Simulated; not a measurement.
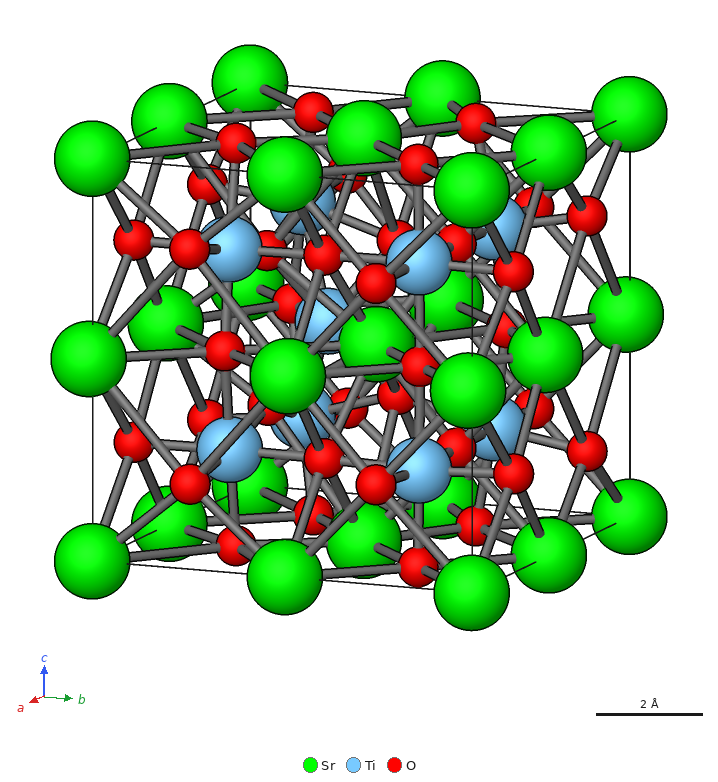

*The structure (ball-and-stick view of the cell of the calculation, seen slightly off an axis).*

Single-point calculation, with input and output: Sr$_{8}$Ti$_{9}$O$_{24}$ (part 1 of 2)

Sr$_{8}$Ti$_{9}$O$_{24}$ (defect cell, 41 atoms in the cell), computed with DFT, HSE06, PAW, plane waves (unnamed code).

## Input
```yaml
crystal:
  lattice:
    - [7.782821, 0.000000, 0.000000]
    - [0.000000, 7.782821, 0.000000]
    - [0.000000, 0.000000, 7.782821]
  atoms:
    - { symbol: Sr, position: [0.996168, 0.996794, 0.998570] }
    - { symbol: Sr, position: [0.982843, 0.981815, 0.497343] }
    - { symbol: Sr, position: [0.995554, 0.504220, 0.998951] }
    - { symbol: Sr, position: [0.989436, 0.509682, 0.497450] }
    - { symbol: Sr, position: [0.504281, 0.995809, 0.998770] }
    - { symbol: Sr, position: [0.511239, 0.989074, 0.497380] }
    - { symbol: Sr, position: [0.511124, 0.511051, 0.998000] }
    - { symbol: Sr, position: [0.564658, 0.566409, 0.501067] }
    - { symbol: Ti, position: [0.233692, 0.233653, 0.234868] }
    - { symbol: Ti, position: [0.234358, 0.234206, 0.766315] }
    - { symbol: Ti, position: [0.255806, 0.746459, 0.248998] }
    - { symbol: Ti, position: [0.255350, 0.748079, 0.747654] }
    - { symbol: Ti, position: [0.746598, 0.255508, 0.248963] }
    - { symbol: Ti, position: [0.748202, 0.255050, 0.747292] }
    - { symbol: Ti, position: [0.760471, 0.759931, 0.240046] }
    - { symbol: Ti, position: [0.761195, 0.760619, 0.757169] }
    - { symbol: Ti, position: [0.351868, 0.350444, 0.500973] }
    - { symbol: O, position: [0.282561, 0.282642, 0.001351] }
    - { symbol: O, position: [0.187987, 0.188057, 0.501091] }
    - { symbol: O, position: [0.251951, 0.698316, 0.000818] }
    - { symbol: O, position: [0.258846, 0.782427, 0.501007] }
    - { symbol: O, position: [0.698831, 0.252222, 0.000886] }
    - { symbol: O, position: [0.782579, 0.256930, 0.501016] }
    - { symbol: O, position: [0.758537, 0.756821, 0.999503] }
    - { symbol: O, position: [0.764077, 0.764345, 0.498951] }
    - { symbol: O, position: [0.991940, 0.253044, 0.209266] }
    - { symbol: O, position: [0.991117, 0.251586, 0.792948] }
    - { symbol: O, position: [0.005481, 0.748712, 0.249301] }
    - { symbol: O, position: [0.004977, 0.748471, 0.749411] }
    - { symbol: O, position: [0.492686, 0.250705, 0.310845] }
    - { symbol: O, position: [0.490580, 0.247556, 0.694379] }
    - { symbol: O, position: [0.506510, 0.751953, 0.246156] }
    - { symbol: O, position: [0.505913, 0.752245, 0.753531] }
    - { symbol: O, position: [0.252263, 0.991819, 0.209083] }
    - { symbol: O, position: [0.250313, 0.990864, 0.793237] }
    - { symbol: O, position: [0.252215, 0.492308, 0.311185] }
    - { symbol: O, position: [0.249956, 0.490353, 0.693725] }
    - { symbol: O, position: [0.749906, 0.004978, 0.248338] }
    - { symbol: O, position: [0.750345, 0.004455, 0.750510] }
    - { symbol: O, position: [0.751365, 0.506153, 0.247416] }
    - { symbol: O, position: [0.751173, 0.505485, 0.752506] }
  symmetry: { detect: false }
kpoints:
  mp_grid: { grid: [1, 1, 1], shift: [0.25, 0.25, 0.25] }
hamiltonian:
  xc: hse06
scf:
  occupations: { method: fermi_dirac, width: 0.01 }
output:
  forces: true
  eigenvalues: true
  populations: true
  eigenstates: { kpoints: [[0.25, 0.25, 0.25]], e_range: [-6.0, 6.0], localisation: true }
```

Command:
```bash
dft run in.yaml --threads 8 --pin off --max-ram 13300MiB --runs-dir r --events-out ev --progress --plain
```

## The program's output
```
Pseudopotentials: kind: paw
Functional definition: HSE06
  parameter a = 0.25
  parameter omega = 0.11/bohr
  exchange = pbe_x - a*pbe_x_sr(omega) + a*exact_x_sr(omega)
  correlation = pbe_c
Crystal: 41 atoms, lattice volume = 471.423 Å³
Basis set: ecut = 420 eV, 9171 PW (Γ), exchange–correlation on 108×108×108 points (8 copies of the dense FFT grid, shifted against one another)
Bands: 207, of which v1, the nominal top of the filled ones, is band 166 counted from 1 (165 counted from 0)
Symmetry: 1 space group operations
k-points: 1
Non-local potential: Sr, projectors of the file, l = 0: 3, l = 1: 2, l = 2: 2
Non-local potential: Ti, projectors of the file, l = 0: 3, l = 1: 2, l = 2: 3, l = 3: 1
Non-local potential: O, projectors of the file, l = 0: 2, l = 1: 2, l = 2: 1
PAW form: soft (Blöchl's): semilocal exchange-correlation on the pseudo side does not see the compensation charge
PAW frozen core: Sr, regenerated for the run's functional, and the local potential with it (the file was generated under x = pbe(κ = 0.804, μ = 0.2195149727645171), c = pbe(β = 0.06672455060314922))
PAW frozen core: Ti, regenerated for the run's functional, and the local potential with it (the file was generated under x = pbe(κ = 0.804, μ = 0.2195149727645171), c = pbe(β = 0.06672455060314922))
PAW frozen core: O, regenerated for the run's functional, and the local potential with it (the file was generated under x = pbe(κ = 0.804, μ = 0.2195149727645171), c = pbe(β = 0.06672455060314922))
PAW one-centre angular grid: Sr, 110 points (default); XC on 64 Gauss nodes
PAW one-centre angular grid: Ti, 590 points (default); XC on 64 Gauss nodes
PAW one-centre angular grid: O, 110 points (default); XC on 96 Gauss nodes
Initial density: superposition of atomic densities (neutral atoms: chi_scale 0, normalization atom), corrected by the library's trained network
Initial wavefunctions: pseudopotential atomic-orbital guess
Functional: x = pbe(κ = 0.804, μ = 0.2195149727645171), c = pbe(β = 0.06672455060314922), warm-up for x = pbe(κ = 0.804, μ = 0.2195149727645171) + 0.25 (exact − pbe) at short range (hse, ω = 0.20786987370883472 Å⁻¹), c = pbe(β = 0.06672455060314922); HSE06 as pw.x's `hse` composes it (authors' and Libxc's form: `xc: wpbeh`)
SCF iter   1: F=—  HF=-64530.680780 eV  |F-HF|=—  |Δ(HF+E_count)|=         —  Δρ=1.56e-2  dr2=2.92e0  ethr=1.77e-3  ⟨swp⟩=20.0  Hψ=954  notcnv=1
preconditioner: auto → none  [insulator: Δε(μ)=0.254 eV  Ē_g=12.246 eV  σ=0.010 eV  W_gap=1.00  n_scr=146 (ndim 8)  ℏωp=26.7 eV  f_vac=0.001  D(μ)=0.00/eV (n_scr^D=0)]
iter 2 solved again at ethr=4.83e-5 eV; its pass at ethr=8.81e-4 eV (dr2=1.60e-1 eV) is discarded
SCF iter   2: F=—  HF=-64530.512933 eV  |F-HF|=—  |Δ(HF+E_count)|=   1.68e-1  Δρ=5.75e-3  dr2=1.61e-1  ethr=4.83e-5  ⟨swp⟩=9.0  Hψ=932  notcnv=0  defer=1
SCF iter   3: F=—  HF=-64530.495522 eV  |F-HF|=—  |Δ(HF+E_count)|=   1.74e-2  Δρ=3.44e-3  dr2=1.26e-1  ethr=4.83e-5  ⟨swp⟩=5.0  Hψ=431  notcnv=0  defer=2
SCF iter   4: F=—  HF=-64530.492738 eV  |F-HF|=—  |Δ(HF+E_count)|=   2.78e-3  Δρ=2.91e-3  dr2=7.24e-2  ethr=3.79e-5  ⟨swp⟩=7.0  Hψ=447  notcnv=0  defer=1
SCF iter   5: F=—  HF=-64530.490513 eV  |F-HF|=—  |Δ(HF+E_count)|=   2.22e-3  Δρ=6.00e-4  dr2=2.50e-3  ethr=2.18e-5  ⟨swp⟩=2.0  Hψ=414  notcnv=0
SCF iter   6: F=—  HF=-64530.490438 eV  |F-HF|=—  |Δ(HF+E_count)|=   7.53e-5  Δρ=1.59e-4  dr2=5.70e-5  ethr=7.52e-7  ⟨swp⟩=7.0  Hψ=487  notcnv=0  defer=1
SCF iter   7: F=—  HF=-64530.490444 eV  |F-HF|=—  |Δ(HF+E_count)|=   5.55e-6  Δρ=7.03e-5  dr2=3.46e-5  ethr=1.72e-8  ⟨swp⟩=4.0  Hψ=469  notcnv=0
SCF iter   8: F=—  HF=-64530.490443 eV  |F-HF|=—  |Δ(HF+E_count)|=   7.79e-7  Δρ=3.13e-5  dr2=8.91e-6  ethr=1.04e-8  ⟨swp⟩=2.0  Hψ=374  notcnv=0
SCF iter   9: F=—  HF=-64530.490443 eV  |F-HF|=—  |Δ(HF+E_count)|=   2.13e-7  Δρ=8.23e-6  dr2=7.19e-7  ethr=2.69e-9  ⟨swp⟩=2.0  Hψ=374  notcnv=0
SCF iter  10: F=-64530.490443 eV  HF=-64530.490443 eV  |F-HF|=4.16e-8  |Δ(HF+E_count)|=   1.14e-8  Δρ=2.14e-6  dr2=4.49e-8  ethr=2.17e-10  ⟨swp⟩=5.0  Hψ=383  notcnv=0
SCF 1 converged in 10 iterations: F = -64530.490443 eV  dr2 = 4.49e-8
  greatest PAW one-centre occupation: 0.999 electrons in one spin orbital (limit 2), on the Ti atom at site 13 (counted from 0), in its partial waves of l = 0
Initial density: handed on by an earlier stage of this run
Initial wavefunctions: those handed on with the density
Functional: x = pbe(κ = 0.804, μ = 0.2195149727645171) + 0.25 (exact − pbe) at short range (hse, ω = 0.20786987370883472 Å⁻¹), c = pbe(β = 0.06672455060314922); HSE06 as pw.x's `hse` composes it (authors' and Libxc's form: `xc: wpbeh`)
Exchange kernel: α = 0.2500, screened, ω = 0.2079 Å⁻¹, Wigner–Seitz truncation, v(0) = 760.8953 eV·Å³, q-mesh 1×1×1, nearest image of the exchange supercell L = 7.78 Å, pair-density grid 40×40×40, without the augmentation charges, whose exchange is taken in its separable form (sized by the pseudopotential files, 54×54×54 at the most)
Frozen-core exchange: fock
iter 1 solved again at ethr=1.33e-3 eV; its pass at ethr=1.00e-1 eV (dr2=4.40e0 eV) is discarded
SCF iter   1: F=—  HF=-64544.445946 eV  |F-HF|=—  |Δ(HF+E_count)|=         —  Δρ=2.73e-2  dr2=5.56e0  ethr=1.33e-3  ⟨swp⟩=6.0  Hψ=941  notcnv=0
preconditioner: auto → none  [insulator: Δε(μ)=0.570 eV  Ē_g=15.126 eV  σ=0.010 eV  W_gap=1.00  n_scr=146 (ndim 8)  ℏωp=26.7 eV  f_vac=0.000  D(μ)=0.00/eV (n_scr^D=0)]
SCF iter   2: F=—  HF=-64545.215303 eV  |F-HF|=—  |Δ(HF+E_count)|=   7.69e-1  Δρ=4.82e-2  dr2=3.33e1  ethr=1.33e-3  ⟨swp⟩=6.0  Hψ=636  notcnv=0  recentre
Mixer restart at iter 2: flushing history
SCF iter   3: F=—  HF=-64544.417737 eV  |F-HF|=—  |Δ(HF+E_count)|=   7.98e-1  Δρ=2.58e-2  dr2=1.07e1  ethr=1.33e-3  ⟨swp⟩=6.0  Hψ=604  notcnv=0
SCF iter   4: F=—  HF=-64547.481201 eV  |F-HF|=—  |Δ(HF+E_count)|=    3.06e0  Δρ=6.37e-2  dr2=6.70e1  ethr=1.33e-3  ⟨swp⟩=7.0  Hψ=625  notcnv=0  recentre
SCF iter   5: F=—  HF=-64543.510106 eV  |F-HF|=—  |Δ(HF+E_count)|=    3.97e0  Δρ=1.30e-2  dr2=8.55e0  ethr=1.33e-3  ⟨swp⟩=7.0  Hψ=588  notcnv=0
SCF iter   6: F=—  HF=-64543.294334 eV  |F-HF|=—  |Δ(HF+E_count)|=   2.16e-1  Δρ=8.30e-3  dr2=7.35e0  ethr=5.23e-4  ⟨swp⟩=5.0  Hψ=437  notcnv=0
hybrid outer 1: dexx = +3.313e-1 eV, tail = 2.49e-1 eV
preconditioner: auto → none  [insulator: Δε(μ)=0.373 eV  Ē_g=14.468 eV  σ=0.010 eV  W_gap=1.00  n_scr=146 (ndim 8)  ℏωp=26.7 eV  f_vac=0.001  D(μ)=0.00/eV (n_scr^D=0)]
hybrid outer 2: dexx = +5.904e-3 eV, tail = 1.33e-2 eV, Δε = 1.83e-1 eV (about 1.10e-1 eV left of the loop's levels), ΔF = 2.00e-1 eV/Å (tail 4.78e-1)
preconditioner: auto → none  [insulator: Δε(μ)=0.435 eV  Ē_g=14.544 eV  σ=0.010 eV  W_gap=1.00  n_scr=146 (ndim 8)  ℏωp=26.7 eV  f_vac=0.001  D(μ)=0.00/eV (n_scr^D=0)]
hybrid outer 3: dexx = +7.693e-3 eV, tail = inf eV, Δε = 8.42e-2 eV (about 2.24e-2 eV left of the loop's levels), ΔF = 1.27e-1 eV/Å (tail inf)
preconditioner: auto → none  [insulator: Δε(μ)=0.459 eV  Ē_g=14.551 eV  σ=0.010 eV  W_gap=1.00  n_scr=146 (ndim 8)  ℏωp=26.7 eV  f_vac=0.001  D(μ)=0.00/eV (n_scr^D=0)]
Mixer restart at iter 7: flushing history
SCF iter  18: F=—  HF=-64543.421308 eV  |F-HF|=—  |Δ(HF+E_count)|=   6.57e-7  Δρ=1.16e-5  dr2=1.39e-6  ethr=1.70e-10  ⟨swp⟩=5.0  Hψ=518  notcnv=0
SCF iter  19: F=—  HF=-64543.421308 eV  |F-HF|=—  |Δ(HF+E_count)|=   8.58e-8  Δρ=1.03e-5  dr2=1.33e-6  ethr=1.70e-10  ⟨swp⟩=5.0  Hψ=470  notcnv=0
SCF iter  20: F=—  HF=-64543.421308 eV  |F-HF|=—  |Δ(HF+E_count)|=   1.10e-7  Δρ=5.86e-6  dr2=4.00e-7  ethr=1.70e-10  ⟨swp⟩=5.0  Hψ=398  notcnv=0
SCF iter  21: F=—  HF=-64543.421308 eV  |F-HF|=—  |Δ(HF+E_count)|=   1.14e-7  Δρ=2.92e-6  dr2=7.72e-8  ethr=8.72e-11  ⟨swp⟩=5.0  Hψ=440  notcnv=0
SCF iter  22: F=-64543.421308 eV  HF=-64543.421308 eV  |F-HF|=1.25e-7  |Δ(HF+E_count)|=   6.66e-8  Δρ=3.94e-6  dr2=1.66e-7  ethr=1.07e-11  ⟨swp⟩=5.0  Hψ=518  notcnv=0
SCF 5 stopped early in 22 iterations: F = -64543.421308 eV  dr2 = 1.66e-7
  Residual-converged pass: ⟨swp⟩=2.0  Hψ=364  notcnv=0  max |occ|·‖R‖ = 4.3e-6 eV (tolerance 6.7e-6 eV)  dr2=1.67e-7  dr2_onsite=7.42e-9  max |Δocc| = 6.5e-19
hybrid outer 4: dexx = +3.308e-3 eV, tail = 1.76e-4 eV, Δε = 4.23e-2 eV (about 2.68e-2 eV left of the loop's levels), ΔF = 4.12e-2 eV/Å (tail 2.61e-2)
```

Run time: the HSE06 single point behind this (41 atoms in its input) needed 83 s of wall time on 8 threads of AMD EPYC 9R45. The host was shared with other jobs. The unnamed code was a development build.
